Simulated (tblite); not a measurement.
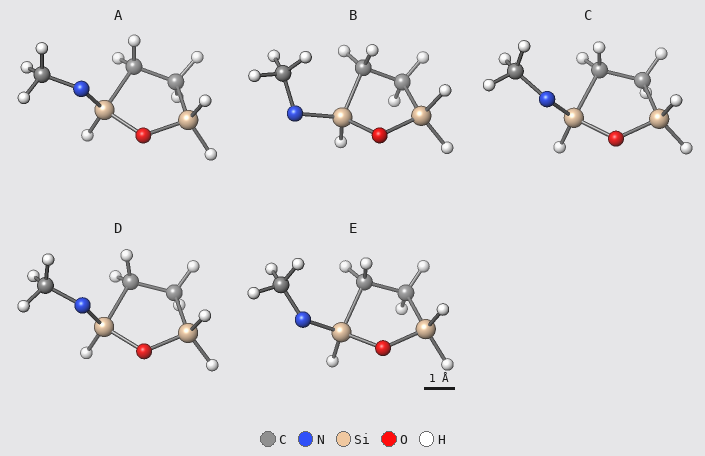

5 geometries from one relaxation of C₃H₁₀NOSi₂ (multiplicity 2), in shuffled order. The picture is a ball-and-stick view, seen at a tilt.

The calculation used tblite 0.8.0, GFN2-xTB geometry optimisation, gas phase. 

**Put them in the order of the run, from the start to the converged end.**

B, E, C, D, A. They are steps 0, 15, 25, 51, 98, at +122.7 kJ/mol, +35.1 kJ/mol, +13.0 kJ/mol, +1.97 kJ/mol relative to the last. The energy falls by 122.7 kJ/mol in 98 geometry steps. The largest move after the best rigid fit is that of the N atom, 1.18 Å. Largest moves by element: N 1.18 Å, H 1.07 Å, O 0.45 Å, C 0.44 Å, Si 0.27 Å. Among the contacts that change: N–Si 1.776 → 1.658 Å, O–Si 1.719 → 1.619 Å, C–Si 1.875 → 1.967 Å, C–Si 1.869 → 1.920 Å. Bond angles that change, for instance: Si–O–Si 101.5° → 119.9°, C–N–Si 114.5° → 131.4°, N–Si–H 112.7° → 128.5°. Among other motions, torsion angles change about N–Si by about 100°, C–N by about 90°.

The GFN2-xTB geometry optimisation behind this (17 atoms in its input) took 0.68 s (wall time) on one thread of Arm Neoverse V2, with a peak memory of 0.18 GiB. The host was shared with other jobs, which can slow a run.
